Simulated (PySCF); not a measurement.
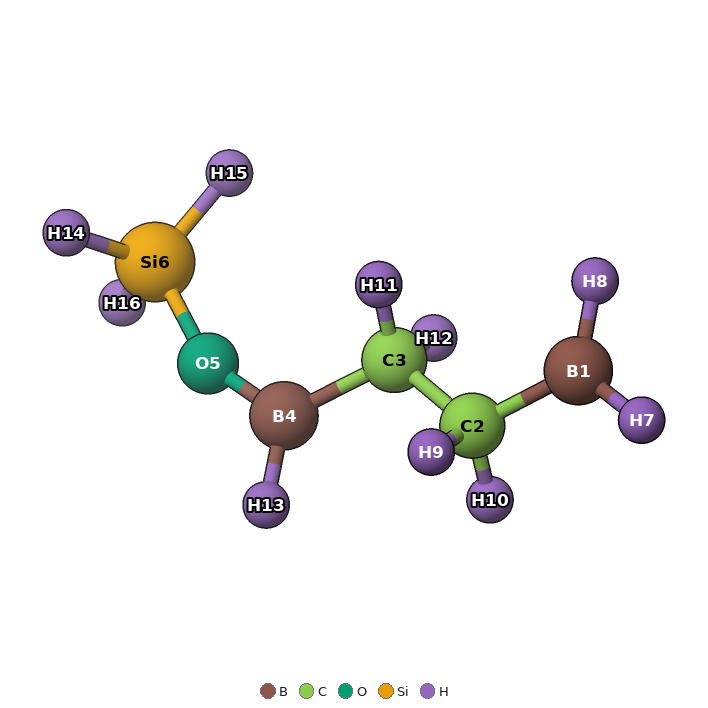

The geometry was computed by an optimisation with GFN2-xTB. No frequency run is at hand to confirm it as a minimum. Properties computed with B3LYP/pcJ-1 indirect spin-spin coupling, non-relativistic, gas phase (PySCF 2.14.0). Isotopes: 11B, 13C, 1H, 17O, 29Si.

Give the spin–spin coupling constants of these pairs, with the number of bonds between them: B1/H8, B1/H7, Si6/H16, Si6/H14, B1/H9, B4/Si6, B1/B4, B1/H12, B4/H16, B4/H10, B4/H9.

| pair | bonds apart | J (Hz) |
| --- | --- | --- |
| B1, H8 | 1 | 129.9 |
| B1, H7 | 1 | 126.9 |
| Si6, H16 | 1 | −240.3 |
| Si6, H14 | 1 | −238.1 |
| B1, H9 | 2 | −3.4 |
| B4, Si6 | 2 | −3.0 |
| B1, B4 | 3 | 8.0 |
| B1, H12 | 3 | 2.5 |
| B4, H16 | 3 | 1.7 |
| B4, H10 | 3 | 2.5 |
| B4, H9 | 3 | 3.7 |

The geometry is semi-empirical. Around B, Si such bond lengths and angles can be off by a tenth of an ångström or more and by several degrees, and values that hang on the shape move with them.

The B3LYP/pcJ-1 indirect spin-spin coupling run behind this (16 atoms in its input) took 76 s (wall time) on one thread of Arm Neoverse V2, with a peak memory of 1.1 GiB. The host was shared with other jobs, which can slow a run.
